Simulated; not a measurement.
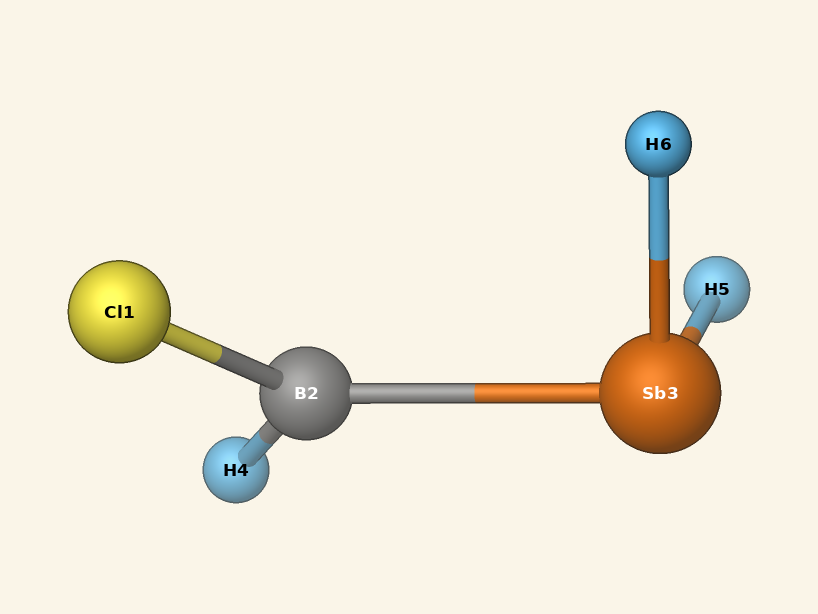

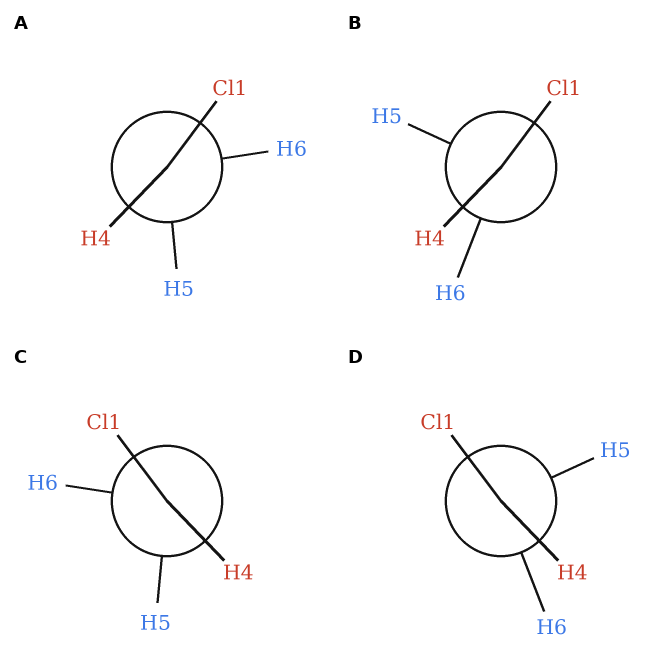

Atoms fade into the background with distance from the viewer. Bonds that would overlap in a projection are set slightly apart. The geometry was computed by an optimisation with PBE-D4/def2-SVP. No frequency run is at hand to confirm it as a minimum.

> Which Newman projection shows the view along B2–Sb3, with B2 in front?

C. The torsion angle Cl1–B2–Sb3–H5 is −138°, anticlinal.

Timing: the run behind this (6 atoms in its input) needed 16 s of wall time on 2 threads of Arm Neoverse V2. The host was shared, and the program was a development build.
